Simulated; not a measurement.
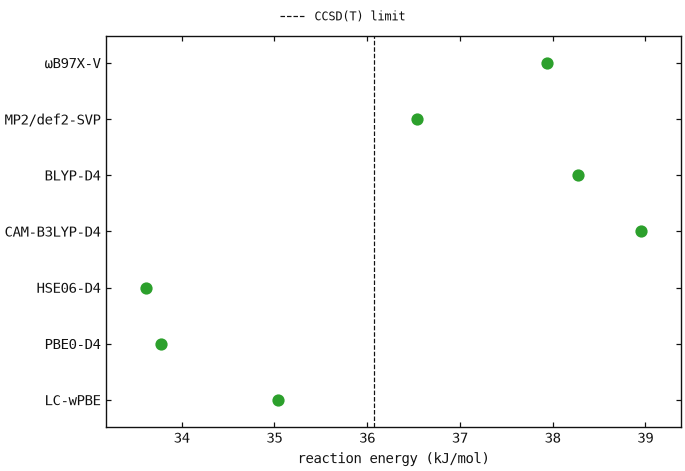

Electronic reaction energy of BGeNH₅OF ([NH2][GeH2][O]BF) + NH₃ (N) → GeN₂H₆ ([NH2][GeH2][NH2]) + BH₂OF (OBF) (SMILES in brackets) at several levels (functionals in def2-TZVPP unless a basis is named), isolated molecules at PBE0-D4 triple-zeta geometries, minima by their frequencies, no zero-point or thermal terms. The line is frozen-core CCSD(T) at the basis limit (MP2 extrapolated from triple and quadruple zeta, plus CCSD(T) less MP2 in a smaller set). No dispersion term is added to LC-wPBE. The distance of MP2/def2-SVP to the limit includes basis error.

What range do the values span, the line included?

Answer. From 33.6 kJ/mol (HSE06-D4) to 39.0 kJ/mol (CAM-B3LYP-D4).

Give the values.

Answer.
| level | kJ/mol | less CCSD(T) limit |
| --- | --- | --- |
| ωB97X-V | 37.9 | 1.9 |
| MP2/def2-SVP | 36.5 | 0.5 |
| BLYP-D4 | 38.3 | 2.2 |
| CAM-B3LYP-D4 | 39.0 | 2.9 |
| HSE06-D4 | 33.6 | −2.5 |
| PBE0-D4 | 33.8 | −2.3 |
| LC-wPBE | 35.0 | −1.0 |
| CCSD(T) limit | 36.1 | 0.0 |

Caveats: no scalar relativity up to krypton; outer-core shells are correlated without core-valence functions, which makes the correlated values less sure; one conformer of each flexible molecule.
